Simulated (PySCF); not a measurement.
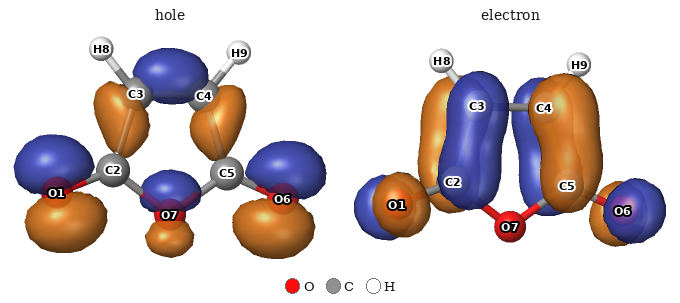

C4H2O3, SMILES `O=C1C=CC(=O)O1`. Leading natural transition orbital pair of S₂ (TDA singlet states); the surfaces enclose about 78 % of each orbital's density.

Level of theory: ωB97X/def2-SVP (PySCF), at a geometry from GFN2-xTB. No frequency check shows the geometry to be a minimum. Without diffuse functions Rydberg states are missing, so the states' numbers hold for this basis only.

Q: Characterise the state.

A: 4.95 eV (251 nm), f = 0.000 (dark), n → π*; the leading pair carries 91 %; hole on O1 and O6 (31 % each), O7 (9 %) and C3 and C4 (8 % each), electron on C2, C3, C4 and C5 (16 % each) and O1 and O6 (15 % each); their centroids lie 0.5 Å apart. In canonical orbitals it is mainly HOMO−2 → LUMO (90 %). The HOMO–LUMO gap is 10.13 eV.

Timing: the PySCF run behind this (9 atoms in its input) took 4.2 min (wall time) on one thread of Arm Neoverse N1. The host was shared with other jobs, which can slow a run.
